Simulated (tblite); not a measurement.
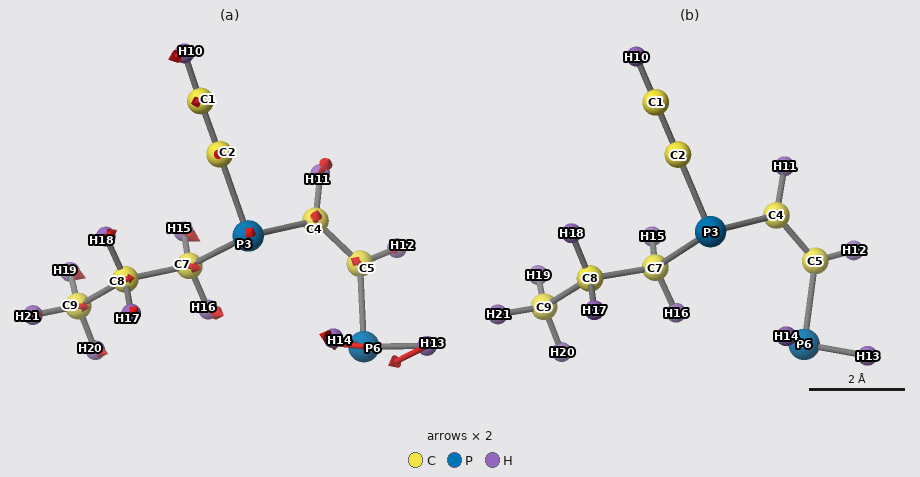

The structure of C₇H₁₂P₂ before (left) and after (right) a relaxation, at one scale. The red arrows give the displacements, magnified 2 times.

The picture is a ball-and-stick view, seen at a tilt.

Computed with tblite 0.8.0, GFN2-xTB geometry optimisation, gas phase. 

### Describe what moved and what it gained.

The energy falls by 0.247 eV in 109 geometry steps. The largest move after the best rigid fit is that of H13, 0.58 Å. By element the largest moves are H 0.58 Å, P 0.46 Å, C 0.16 Å. Near-neighbour distances that change, for instance: P3–P6 3.495 → 3.313 Å, C2–P3 1.838 → 1.767 Å, C5–P6 1.854 → 1.812 Å, P3–C7 1.844 → 1.869 Å. Bond angles that change, for instance: C5–C4–H11 115.8° → 121.1°, C1–C2–P3 178.7° → 174.5°, H13–P6–H14 97.3° → 93.4°. Cost: 1.1 s on 1 thread of Arm Neoverse V1, with other jobs on the host.
